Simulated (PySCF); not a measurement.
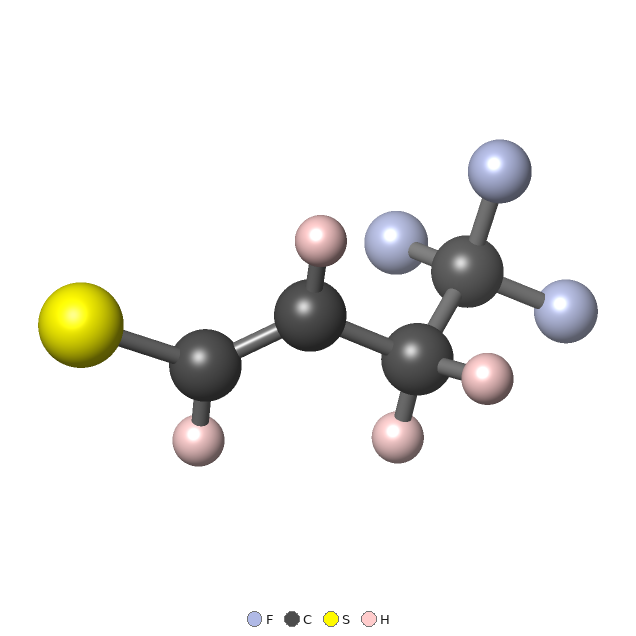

The species has charge −1 and is a spin singlet. Computed geometry: GFN2-xTB optimisation. No frequency run is at hand to confirm it as a minimum. Level of theory: PBE0/def2-SVPD, gas phase (PySCF 2.14.0).

### Give the mean static polarisability at this level.

96.1 bohr³.

### What is the HOMO energy (Kohn–Sham orbital)?

−0.59 eV.

Time and hardware: a run of the TDDFT PBE0/def2-SVPD calculation behind this took 13 s of wall time on one thread of AMD EPYC 9R45. Shared host.
